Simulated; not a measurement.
```sh
dft run in.yaml --threads 2 --pin off --events-out ev --progress --plain --max-ram 4352MiB
```

```yaml
crystal:
  periodic: [false, false, false]
  atoms:
    - {symbol: C, position_ang: [0.873545, -2.443915, 1.977789]}
    - {symbol: Si, position_ang: [0.137181, -1.213594, 0.888673]}
    - {symbol: C, position_ang: [-0.003275, 0.145727, -0.103774]}
    - {symbol: Si, position_ang: [-0.901168, 1.180133, -1.101930]}
    - {symbol: H, position_ang: [-0.106284, 2.331648, -1.660757]}
basis:
  gaussian: {orbitals: def2-TZVPP}
magnetization: {spin_polarized: true, initial_magnetization: 1}
correlation: {method: ccsd_t}
scf: {omitted_lower_state_checks: [cluster_reference]}
```

What structure does this define?

The molecule is C2HSi2. It is an open-shell species. All atoms lie on one plane. Coordination: 2 Si bent; 1 C bent.

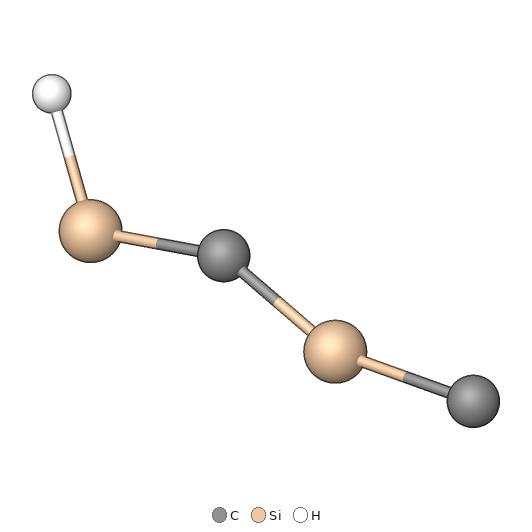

Cost: the CCSD(T)/def2-TZVPP run behind this (5 atoms in its input) took 2.3 min (wall time) on 2 threads of Arm Neoverse V1. The host was shared with other jobs. The program was a development build.
